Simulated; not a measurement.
Run report: C5H12Si (charge −1), geometry relaxation (part 1 of 3)

C5H12Si, charge −1, multiplicity 2, computed with PBE0/def2-SVP, UKS.

The geometry comes from this level: PBE0-D4/def2-TZVP. Figures and captions count atoms from 1; the log counts them from 0 in places.

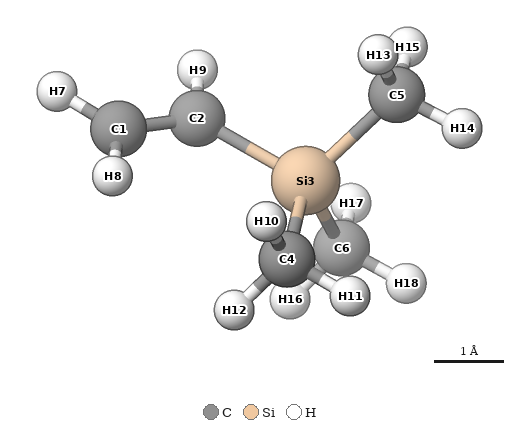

Fig. 1: The input geometry (ball-and-stick view, seen at a tilt; atoms are numbered from 1 in the order of the input). Bond lengths as drawn: C–C 1.33 Å, C–H 1.09 Å and C–Si 1.87 to 1.88 Å.

### Input file
```yaml
crystal:
  periodic: [false, false, false]
  atoms:
    - {symbol: C, position_ang: [-2.463470, -0.560850, 0.441110]}
    - {symbol: C, position_ang: [-1.600000, 0.041460, -0.372240]}
    - {symbol: Si, position_ang: [0.250010, 0.097990, -0.111240]}
    - {symbol: C, position_ang: [0.693770, -0.817270, 1.461280]}
    - {symbol: C, position_ang: [0.791320, 1.889350, 0.012330]}
    - {symbol: C, position_ang: [1.095130, -0.702450, -1.581740]}
    - {symbol: H, position_ang: [-3.533840, -0.570330, 0.252000]}
    - {symbol: H, position_ang: [-2.138230, -1.076560, 1.340760]}
    - {symbol: H, position_ang: [-2.008990, 0.536650, -1.254490]}
    - {symbol: H, position_ang: [0.218540, -0.365270, 2.335650]}
    - {symbol: H, position_ang: [1.775050, -0.792910, 1.621980]}
    - {symbol: H, position_ang: [0.389440, -1.865980, 1.413780]}
    - {symbol: H, position_ang: [0.321910, 2.383320, 0.866720]}
    - {symbol: H, position_ang: [1.875770, 1.963820, 0.132240]}
    - {symbol: H, position_ang: [0.516990, 2.446350, -0.887640]}
    - {symbol: H, position_ang: [0.807560, -1.752570, -1.676110]}
    - {symbol: H, position_ang: [0.825840, -0.197420, -2.513330]}
    - {symbol: H, position_ang: [2.183160, -0.657310, -1.481070]}
basis:
  gaussian:
    orbitals: def2-SVP
total_charge: -1
magnetization:
  spin_polarized: true
  initial_magnetization: 1
hamiltonian:
  xc: {name: PBE0}
relax: {}
```

Hardware: 8 threads of Arm Neoverse V2, 24 GiB of memory available, shared host.

Command:
```bash
dft run in.yaml --threads 8 --pin off --max-ram 17400MiB --events-out events.jsonl --progress --plain --runs-dir runs
```

### The program's output
```
The last accepted step is kept in runs//last_step.txt (removed where the run ends without a failure and the disk answers)
Functional definition: PBE0
  name "PBE0"
  parameter a = 0.25
  parameter kappa = 0.804
  parameter beta = 0.06672455060314922
  exchange = (1 - a)*pbe_x(kappa = kappa, mu = beta*pi^2/3) + a*exact_x
  correlation = pbe_c(beta = beta)
1656 factors; integrals over basis functions are off by at most 4.3e-4 eV
mean field evaluation 1: about -13228.8931 eV, gradient 4.8e1 eV
mean field evaluation 2: about -13216.8739 eV, gradient 6.2e1 eV
mean field evaluation 4: about -13240.4592 eV, gradient 2.8e0 eV
mean field evaluation 8: about -13240.5419 eV, gradient 1.9e-1 eV
mean field evaluation 16: about -13240.5424 eV, gradient 1.0e-4 eV
mean field evaluation 32: about -13239.8131 eV, gradient 2.9e0 eV
mean field -13240.54237412 eV, -486.5809574870 hartree, gradient 9.8e-6 eV, S^2 0.752732; 3 other end points of the search recorded, 0 dependent functions left out
the calculation of the forces begins
reference -13240.54240421 eV, -486.5809585927 hartree; 29, 28 occupied and 119, 120 virtual orbitals, 1656 factors
relax step   1: F+E_penalty+E_count = -13240.54237412 eV  Δ(F+E_penalty+E_count) = +0.000e0 eV  max|allowed force component| = 4.469e0 eV/Å  Δτ_max = 0.0000 Å  (73 SCF iters, accepted)
these checks for a lower state are left out or cut short: starts, cluster_reference, orbital_swaps, neighbouring_geometries, increment
1656 factors; integrals over basis functions are off by at most 4.6e-4 eV
mean field -13241.04334112 eV, -486.5993676847 hartree, gradient 2.0e-5 eV, S^2 0.753215; 0 other end points of the search recorded, 0 dependent functions left out
[... from here on the field's lines of each further geometry are left out, up to the last ...]
relax step   2: F+E_penalty+E_count = -13241.04334112 eV  Δ(F+E_penalty+E_count) = -5.010e-1 eV  max|allowed force component| = 1.820e0 eV/Å  Δτ_max = 0.1986 Å  (32 SCF iters, accepted)
relax step   3: F+E_penalty+E_count = -13241.10887706 eV  Δ(F+E_penalty+E_count) = -6.554e-2 eV  max|allowed force component| = 2.375e-1 eV/Å  Δτ_max = 0.0518 Å  (34 SCF iters, accepted)
relax step   4: F+E_penalty+E_count = -13241.11154179 eV  Δ(F+E_penalty+E_count) = -2.665e-3 eV  max|allowed force component| = 8.007e-2 eV/Å  Δτ_max = 0.0233 Å  (27 SCF iters, accepted)
relax step   5: F+E_penalty+E_count = -13241.11218127 eV  Δ(F+E_penalty+E_count) = -6.395e-4 eV  max|allowed force component| = 1.390e-2 eV/Å  Δτ_max = 0.0100 Å  (27 SCF iters, accepted)
relax step   6: F+E_penalty+E_count = -13241.11223178 eV  Δ(F+E_penalty+E_count) = -5.051e-5 eV  max|allowed force component| = 7.300e-3 eV/Å  Δτ_max = 0.0029 Å  (24 SCF iters, accepted)
relax step   7: F+E_penalty+E_count = -13241.11232642 eV  Δ(F+E_penalty+E_count) = -9.464e-5 eV  max|allowed force component| = 8.868e-3 eV/Å  Δτ_max = 0.0182 Å  (28 SCF iters, accepted)
relax step   8: F+E_penalty+E_count = -13241.11244789 eV  Δ(F+E_penalty+E_count) = -1.215e-4 eV  max|allowed force component| = 1.339e-2 eV/Å  Δτ_max = 0.0051 Å  (28 SCF iters, accepted)
relax step   9: F+E_penalty+E_count = -13241.11335302 eV  Δ(F+E_penalty+E_count) = -9.051e-4 eV  max|allowed force component| = 1.176e-1 eV/Å  Δτ_max = 0.0287 Å  (29 SCF iters, accepted)
relax step  10: F+E_penalty+E_count = -13241.11486505 eV  Δ(F+E_penalty+E_count) = -1.512e-3 eV  max|allowed force component| = 3.471e-1 eV/Å  Δτ_max = 0.0636 Å  (32 SCF iters, accepted)
relax step  11: F+E_penalty+E_count = -13241.11801127 eV  Δ(F+E_penalty+E_count) = -3.146e-3 eV  max|allowed force component| = 6.346e-2 eV/Å  Δτ_max = 0.0147 Å  (30 SCF iters, accepted)
relax step  12: F+E_penalty+E_count = -13241.11857803 eV  Δ(F+E_penalty+E_count) = -5.668e-4 eV  max|allowed force component| = 1.306e-1 eV/Å  Δτ_max = 0.0613 Å  (31 SCF iters, accepted)
relax step  13: F+E_penalty+E_count = -13241.12071863 eV  Δ(F+E_penalty+E_count) = -2.141e-3 eV  max|allowed force component| = 4.326e-2 eV/Å  Δτ_max = 0.0305 Å  (30 SCF iters, accepted)
relax step  14: F+E_penalty+E_count = -13241.12627533 eV  Δ(F+E_penalty+E_count) = -5.557e-3 eV  max|allowed force component| = 6.439e-2 eV/Å  Δτ_max = 0.1485 Å  (33 SCF iters, accepted)
relax step  15: F+E_penalty+E_count = -13241.13006581 eV  Δ(F+E_penalty+E_count) = -3.790e-3 eV  max|allowed force component| = 2.030e-1 eV/Å  Δτ_max = 0.1263 Å  (32 SCF iters, accepted)
relax step  16: F+E_penalty+E_count = -13241.13478424 eV  Δ(F+E_penalty+E_count) = -4.718e-3 eV  max|allowed force component| = 2.755e-1 eV/Å  Δτ_max = 0.1413 Å  (32 SCF iters, accepted)
relax step  17: F+E_penalty+E_count = -13241.14230479 eV  Δ(F+E_penalty+E_count) = -7.521e-3 eV  max|allowed force component| = 3.088e-1 eV/Å  Δτ_max = 0.1176 Å  (32 SCF iters, accepted)
relax step  18: F+E_penalty+E_count = -13241.14668653 eV  Δ(F+E_penalty+E_count) = -4.382e-3 eV  max|allowed force component| = 3.699e-1 eV/Å  Δτ_max = 0.1940 Å  (31 SCF iters, accepted)
relax step  19: F+E_penalty+E_count = -13241.15355936 eV  Δ(F+E_penalty+E_count) = -6.873e-3 eV  max|allowed force component| = 2.111e-1 eV/Å  Δτ_max = 0.0781 Å  (33 SCF iters, accepted)
relax step  20: F+E_penalty+E_count = -13241.15432263 eV  Δ(F+E_penalty+E_count) = -7.633e-4 eV  max|allowed force component| = 7.088e-2 eV/Å  Δτ_max = 0.0802 Å  (32 SCF iters, accepted)
relax step  21: F+E_penalty+E_count = -13241.15863033 eV  Δ(F+E_penalty+E_count) = -4.308e-3 eV  max|allowed force component| = 3.844e-2 eV/Å  Δτ_max = 0.0762 Å  (33 SCF iters, accepted)
relax step  22: F+E_penalty+E_count = -13241.15943777 eV  Δ(F+E_penalty+E_count) = -8.074e-4 eV  max|allowed force component| = 3.674e-2 eV/Å  Δτ_max = 0.0478 Å  (29 SCF iters, accepted)
relax step  23: F+E_penalty+E_count = -13241.15983118 eV  Δ(F+E_penalty+E_count) = -3.934e-4 eV  max|allowed force component| = 6.091e-2 eV/Å  Δτ_max = 0.0701 Å  (32 SCF iters, accepted)
relax step  24: F+E_penalty+E_count = -13241.16007899 eV  Δ(F+E_penalty+E_count) = -2.478e-4 eV  max|allowed force component| = 3.090e-2 eV/Å  Δτ_max = 0.0153 Å  (27 SCF iters, accepted)
relax step  25: F+E_penalty+E_count = -13241.16032701 eV  Δ(F+E_penalty+E_count) = -2.480e-4 eV  max|allowed force component| = 1.062e-2 eV/Å  Δτ_max = 0.0472 Å  (30 SCF iters, accepted)
relax step  26: F+E_penalty+E_count = -13241.16039656 eV  Δ(F+E_penalty+E_count) = -6.955e-5 eV  max|allowed force component| = 1.513e-2 eV/Å  Δτ_max = 0.0435 Å  (29 SCF iters, accepted)
relax step  27: F+E_penalty+E_count = -13241.16043405 eV  Δ(F+E_penalty+E_count) = -3.749e-5 eV  max|allowed force component| = 1.190e-2 eV/Å  Δτ_max = 0.0076 Å  (26 SCF iters, accepted)
the calculation of the forces begins
reference -13241.16047211 eV, -486.6036721690 hartree; 29, 28 occupied and 119, 120 virtual orbitals, 1656 factors
relax step  28: F+E_penalty+E_count = -13241.16044356 eV  Δ(F+E_penalty+E_count) = -9.512e-6 eV  max|allowed force component| = 3.777e-3 eV/Å  Δτ_max = 0.0027 Å  (24 SCF iters, accepted)
```

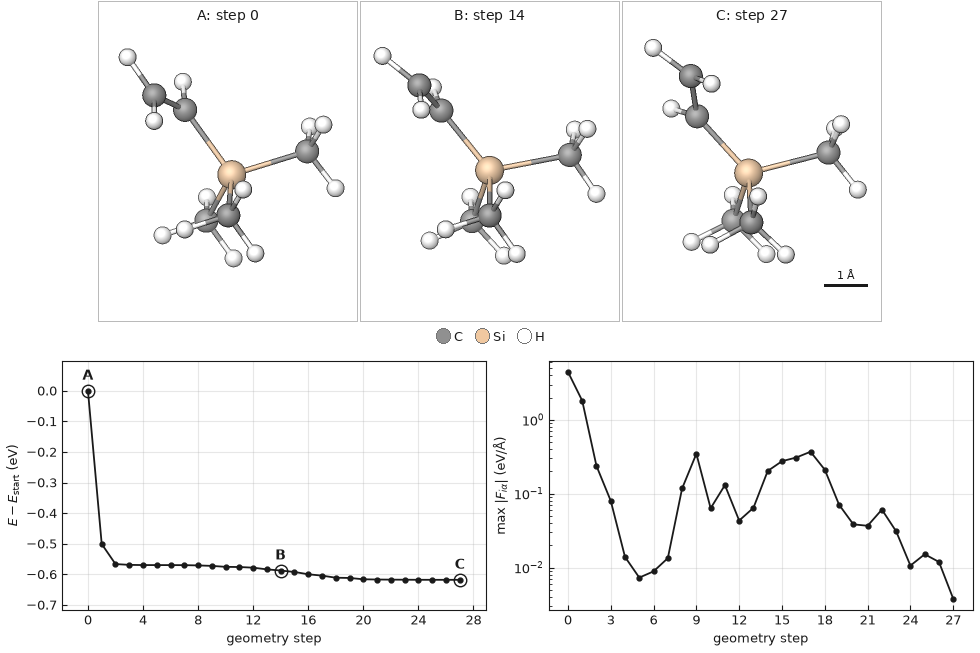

Fig. 2: Frames of the relaxation (ball-and-stick view, seen at a tilt) above the curves, on which the letters mark them (the first geometry is step 0 here and step 1 in the log).

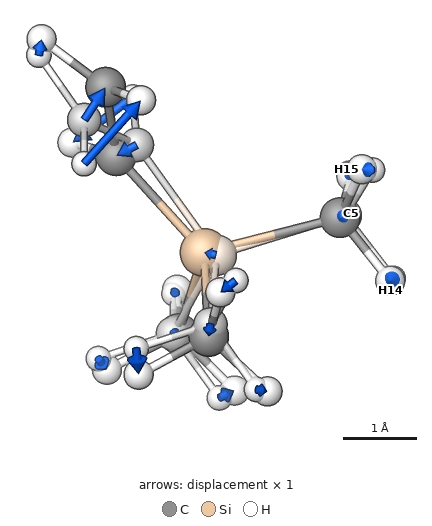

Fig. 3: Start (faint) and end (solid) with the displacements as blue arrows, at true length (ball-and-stick view, seen at a tilt). The two geometries are laid on each other by the best rigid fit. H8 moves most after the best rigid fit: 1.17 Å. By element the largest moves are H 1.17 Å, C 0.54 Å, Si 0.17 Å. Among the contacts that change: C1–C2 1.330 → 1.432 Å, C2–Si3 1.869 → 1.799 Å, Si3–C5 1.875 → 1.936 Å, Si3–C4 1.873 → 1.923 Å. Among the angles that change: C2–Si3–C5 108.9° → 118.1°, C4–Si3–C5 110.1° → 101.4°, C5–Si3–C6 109.2° → 104.0°. The energy falls by 0.618 eV in 27 geometry steps. Largest force component: 4.5 eV/Å at the start, 0.0038 eV/Å at the end. (Atoms are counted from 1 in the order of the input.)

```
1656 factors; integrals over basis functions are off by at most 5.3e-4 eV
mean field -13241.16044356 eV, -486.6036711200 hartree, gradient 7.9e-5 eV, S^2 0.753407; 1 other end points of the search recorded, 0 dependent functions left out
the calculation of the forces begins
reference -13241.16047211 eV, -486.6036721690 hartree; 29, 28 occupied and 119, 120 virtual orbitals, 1656 factors
Total energy: -13241.16047211 eV, -486.6036721690 hartree
Atom 0 at    -2.685344    -0.087970     0.526114 Å, force    -0.001677     0.000151    -0.001160 eV/Å
Atom 1 at    -1.628928    -0.272556    -0.422165 Å, force     0.000648     0.000536    -0.002706 eV/Å
Atom 2 at     0.131908    -0.012986    -0.163277 Å, force     0.001235     0.001061     0.001408 eV/Å
Atom 3 at     0.836693    -0.922392     1.378147 Å, force    -0.000960    -0.000576    -0.001005 eV/Å
Atom 4 at     0.752353     1.795112     0.143741 Å, force    -0.000001     0.000486     0.000070 eV/Å
Atom 5 at     1.153094    -0.604523    -1.671609 Å, force     0.000294    -0.000645    -0.000393 eV/Å
Atom 6 at    -3.704284    -0.439941     0.304297 Å, force    -0.001143     0.000333     0.000004 eV/Å
Atom 7 at    -2.461337     0.002422     1.599794 Å, force     0.001571    -0.000493     0.003777 eV/Å
Atom 8 at    -1.927665    -0.469561    -1.464684 Å, force     0.000261    -0.001742    -0.000525 eV/Å
Atom 9 at     0.248764    -0.644887     2.270148 Å, force     0.000031     0.000233     0.000310 eV/Å
Atom 10 at     1.895504    -0.681488     1.583929 Å, force    -0.000099     0.000391    -0.000329 eV/Å
Atom 11 at     0.741186    -2.014265     1.256331 Å, force    -0.000113    -0.000153     0.000074 eV/Å
Atom 12 at     0.202908     2.231728     0.996020 Å, force    -0.000146    -0.000094    -0.000019 eV/Å
Atom 13 at     1.834654     1.866927     0.364904 Å, force     0.000332     0.000203     0.000075 eV/Å
Atom 14 at     0.536101     2.428588    -0.733839 Å, force     0.000172     0.000087    -0.000024 eV/Å
Atom 15 at     1.030386    -1.688405    -1.831226 Å, force    -0.000252     0.000146    -0.000097 eV/Å
Atom 16 at     0.814454    -0.092465    -2.588566 Å, force     0.000330     0.000083     0.000229 eV/Å
Atom 17 at     2.229515    -0.393318    -1.548070 Å, force    -0.000484    -0.000008     0.000313 eV/Å
Dipole moment:     0.971114     0.001316    -0.084248 e Å
```

### Trajectory as extended XYZ (Å, eV, eV/Å), 28 frames, from step=1 to step=28
```
18
Properties=species:S:1:pos:R:3:forces:R:3 step=1 energy=-13240.54237
C    -2.4635   -0.5608    0.4411   -3.2354  -2.1628   2.8950
C    -1.6000    0.0415   -0.3722    4.4686   1.9683  -2.3424
Si    0.2500    0.0980   -0.1112   -3.4740  -0.0320  -0.6101
C     0.6938   -0.8173    1.4613    0.4369  -0.0012   0.0844
C     0.7913    1.8894    0.0123    0.7345   0.0695   0.0415
C     1.0951   -0.7025   -1.5817    0.7369   0.0564   0.0341
H    -3.5338   -0.5703    0.2520   -0.4604  -0.0680   0.0221
H    -2.1382   -1.0766    1.3408   -0.0216  -0.2480   0.3989
H    -2.0090    0.5366   -1.2545    0.0454   0.2552  -0.4058
H     0.2185   -0.3653    2.3356   -0.2086   0.1350   0.1933
H     1.7751   -0.7929    1.6220    0.4140  -0.0456   0.1521
H     0.3894   -1.8660    1.4138   -0.1634  -0.2643  -0.0527
H     0.3219    2.3833    0.8667   -0.1908   0.0258   0.1950
H     1.8758    1.9638    0.1322    0.6705   0.3419   0.0572
H     0.5170    2.4463   -0.8876   -0.1517   0.1054  -0.2700
H     0.8076   -1.7526   -1.6761   -0.1622  -0.2158   0.0464
H     0.8258   -0.1974   -2.5133   -0.1593   0.1670  -0.2319
H     2.1832   -0.6573   -1.4811    0.7205  -0.0868  -0.2071
18
Properties=species:S:1:pos:R:3:forces:R:3 step=2 energy=-13241.04334
C    -2.6183   -0.6225    0.5122   -0.7618  -0.5481   0.7451
C    -1.7026    0.0103   -0.3408    1.8196   0.6182  -0.6567
Si    0.1278    0.1078   -0.1505   -0.8070  -0.1286   0.0543
C     0.6815   -0.7926    1.4187    0.0868  -0.1031   0.1843
C     0.8940    1.8570   -0.0237   -0.0032   0.2153   0.0621
C     1.1867   -0.6392   -1.5589    0.0395  -0.1494  -0.1622
H    -3.6970   -0.6318    0.3204   -0.0551   0.0363  -0.0696
H    -2.3055   -1.1459    1.4224    0.0466  -0.0246   0.0489
H    -2.1034    0.5126   -1.2334   -0.0951   0.0376  -0.0791
H     0.2028   -0.3435    2.3009   -0.0586   0.0104   0.1089
H     1.7734   -0.7602    1.5695    0.0356   0.0254  -0.0343
H     0.3751   -1.8478    1.3765   -0.0445  -0.1106   0.0345
H     0.4565    2.3650    0.8471   -0.0383   0.1545   0.0847
H     1.9981    1.9096    0.0658   -0.0609  -0.1300  -0.0390
H     0.6034    2.4349   -0.9140   -0.0163   0.1553  -0.0903
H     0.9341   -1.7045   -1.6550   -0.0029  -0.1490  -0.1018
H     0.9062   -0.1545   -2.5063    0.0008   0.0093  -0.1806
H     2.2871   -0.5547   -1.4507   -0.0850   0.0810   0.0908
18
Properties=species:S:1:pos:R:3:forces:R:3 step=3 energy=-13241.10888
C    -2.6062   -0.6206    0.5116   -0.2240  -0.1102   0.1367
C    -1.6598    0.0183   -0.3456    0.2375   0.0925  -0.1050
Si    0.1253    0.1014   -0.1407   -0.0092  -0.0192   0.0298
C     0.6795   -0.8091    1.4451    0.0579   0.0172  -0.0172
C     0.8731    1.8824   -0.0196    0.0448  -0.0393  -0.0007
C     1.1710   -0.6576   -1.5817    0.0370   0.0252   0.0393
H    -3.6839   -0.6189    0.3021    0.0257   0.0297  -0.0435
H    -2.3070   -1.1484    1.4263    0.0426   0.0235  -0.0302
H    -2.0538    0.5244   -1.2429   -0.0865  -0.0184   0.0134
H     0.1999   -0.3623    2.3316   -0.0087   0.0094   0.0017
H     1.7734   -0.7720    1.5899   -0.0091   0.0018  -0.0045
H     0.3733   -1.8675    1.4065   -0.0065  -0.0073  -0.0083
H     0.4585    2.4035    0.8598    0.0047  -0.0046   0.0062
H     1.9799    1.9115    0.0470   -0.0543  -0.0176  -0.0086
H     0.5774    2.4721   -0.9055    0.0007   0.0033  -0.0135
H     0.9437   -1.7323   -1.6833    0.0044  -0.0030   0.0073
H     0.8881   -0.1826   -2.5379   -0.0002   0.0107  -0.0092
H     2.2676   -0.5423   -1.4627   -0.0568   0.0062   0.0062
```

Run time: the run behind this (18 atoms in its input) needed 78 s of wall time on 8 threads of Arm Neoverse V2. The machine was shared, so the time is rough. The program was a development build.
